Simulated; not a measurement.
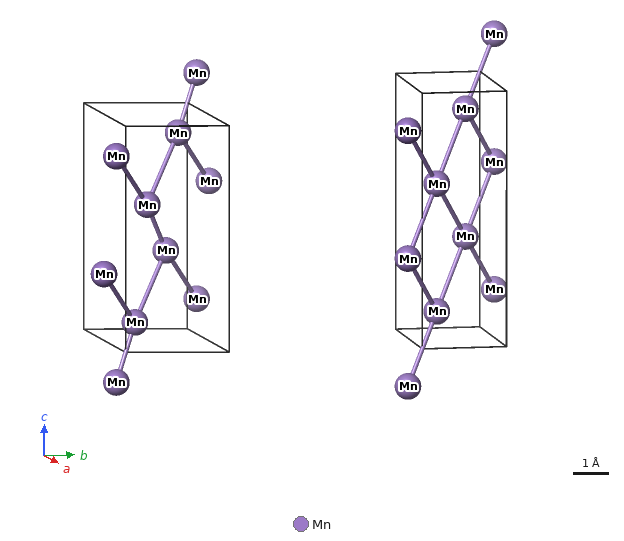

Two geometries of solid Mn (built on the iodine_64 type) (coarse preliminary run), drawn at one scale. One is the start of a relaxation, the other its converged end. A ball-and-stick model of the cell of the calculation, seen slightly off an axis.

Method: DFT r2SCAN, scalar-relativistic, plane waves, PAW. (plane-wave cutoff 500 eV; k-point mesh 6 × 6 × 4; occupations gaussian; smearing width 0.1 eV; collinear spin; cell and atoms relaxed; force threshold 0.04 eV/Å; at most 70 steps)

Q: Which one is relaxed?

A: The right one is the relaxed one. Case: iodine type (Cmce, No. 64). The largest moves relative to the cell, 0.31 Å, are those of Mn atoms. Cell: a = b 2.978 → 2.432 Å (−18.3 %), c 6.698 → 7.569 Å (+13.0 %), γ 66.9° → 78.0°. Volume −19.9 %. Among the contacts that change: Mn–Mn 1.851 → 2.433 Å, Mn–Mn 2.978 → 2.432 Å, Mn–Mn 3.057 → 2.675 Å, Mn–Mn 2.782 → 2.433 Å. Bond angles that change, for instance: Mn–Mn–Mn 169.5° → 180.0°, Mn–Mn–Mn 85.3° → 77.9°, Mn–Mn–Mn 105.2° → 102.1°. The space group (tolerance 0.01 Å) goes from Cmce (No. 64) to I4/mmm (No. 139). After 9 accepted moves (11 points after the start) the energy has fallen by 3.393 eV per cell of the calculation. Largest force component: 1.5 eV/Å at the start, 0.00022 eV/Å at the end. The pressure goes from −8.24 to 0.03 GPa. At 2 points the geometry stayed and the basis and grid were re-selected for the new cell (energy shift of 0.8 meV per cell of the calculation at most each time). The run took roughly 4 core-minutes on a shared host.
